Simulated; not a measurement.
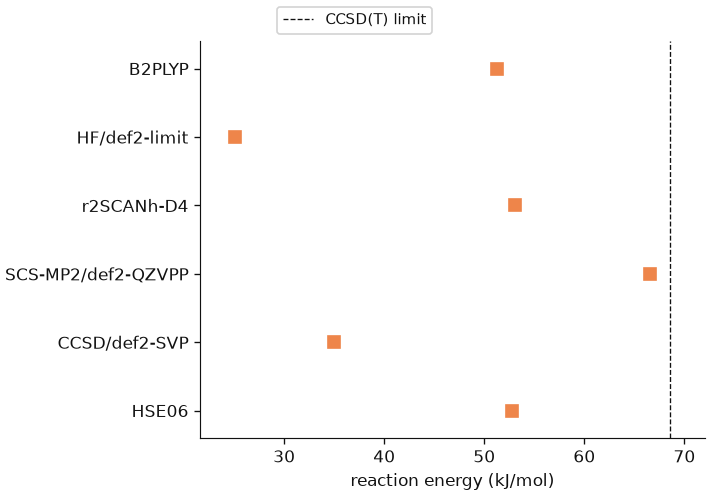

Electronic reaction energy of C₂H₆Ge (C[CH2][GeH]) [singlet] + HF (F) → C₂H₅F (CCF) + GeH₂ ([GeH2]) [singlet] (SMILES in brackets) at several levels (functionals in def2-TZVPP unless a basis is named), isolated molecules at PBE0-D4 triple-zeta geometries, minima by their frequencies, no zero-point or thermal terms. The line is frozen-core CCSD(T) at the basis limit (MP2 extrapolated from triple and quadruple zeta, plus CCSD(T) less MP2 in a smaller set). B2PLYP holds a correlation term that converges slowly with the basis, so part of the distance to the limit is basis error. No dispersion term is added to B2PLYP and HSE06. The distance of SCS-MP2/def2-QZVPP and CCSD/def2-SVP to the limit includes basis error. The limit lies 7.5 kJ/mol from CCSD(T)/def2-TZVPP, so the line itself is uncertain by a part of that.

Q: Which level comes closest to the line (CCSD(T) limit), and which misses most?

A: Closest SCS-MP2/def2-QZVPP (66.6 kJ/mol), against 68.6 kJ/mol; farthest HF/def2-limit (25.1 kJ/mol).

Q: What range do the values span, the line included?

A: From 25.1 kJ/mol (HF/def2-limit) to 68.6 kJ/mol (CCSD(T) limit).

Known limits of this run: no scalar relativity up to krypton; outer-core shells are correlated without core-valence functions, which makes the correlated values less sure.
